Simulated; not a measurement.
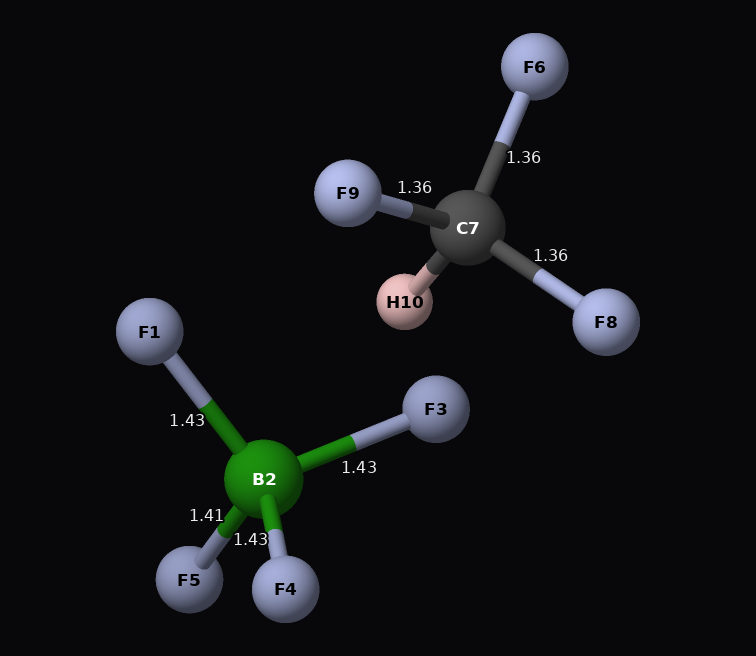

Bond lengths are marked in Å; every bond is drawn as one stick. Charge −1, singlet. Computed geometry: PBE-D4/def2-SVPD optimisation. No frequency run is at hand to confirm it as a minimum.

> Which of the marked bonds are single, double, triple or aromatic?

F1–B2 single; B2–F3 single; B2–F4 single; B2–F5 single; F6–C7 single; C7–F8 single; C7–F9 single. This is one Lewis structure.

> Write the SMILES.

FC(F)F.F[B-](F)(F)F

Cost: the calculation behind this (10 atoms in its input) took 32 s of wall time on one NVIDIA H100 GPU, with 2 threads (processor not recorded). The GPU was shared, so the time is rough. The program was a development build.
